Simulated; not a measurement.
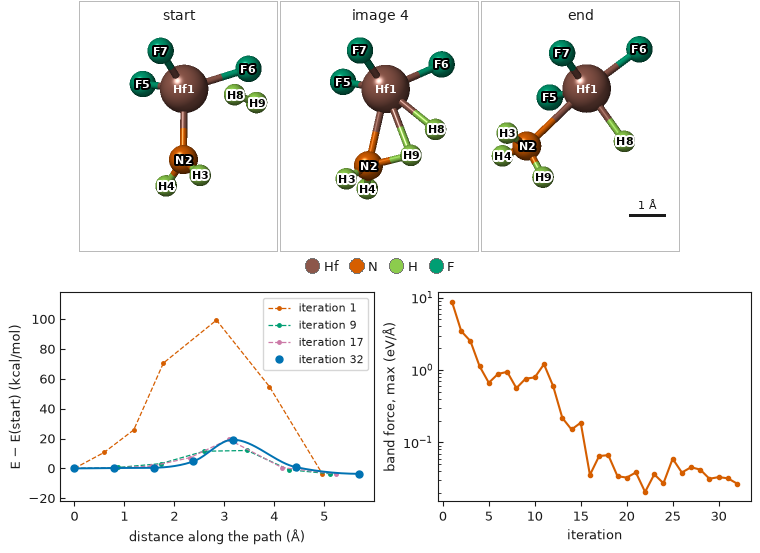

A search for the minimum-energy path of HfNH₄F₃, made up at the start of HfNH$_{2}$F$_{3}$ and H$_{2}$ by the nudged elastic band. Images are numbered from 0 (start) to 6 (end). The plot follows the band through its iterations. Style: ball-and-stick. Shown from a free direction.

Method: RKS PBE-D4/def2-SVP. Settings: 5 movable images; climbing image; force threshold 0.03 eV/Å; iteration limit 60; starting path through a guess of the saddle point.

### Did the band converge, and can the barrier be trusted?

The result is final at these settings. The band converged in 32 iterations. The largest component of the band force went from 8.7 to 0.027 eV/Å. The climbing image converged on the top of the path. Its vibrational analysis gives one imaginary mode (1052i cm⁻¹), as a transition state must have. The first iteration put the highest image at 99.3 kcal/mol. The highest point, image 4, lies 19.2 kcal/mol above the start and 22.8 kcal/mol above the end; the end is at −3.6 kcal/mol relative to the start.

Limits of the set-up: the start holds two separate molecules, 2.6 Å apart at their closest, whose relative position is a soft coordinate.

Cost: 6.5 min on 2 threads of Arm Neoverse V1 (shared host), peak memory 0.21 GiB.
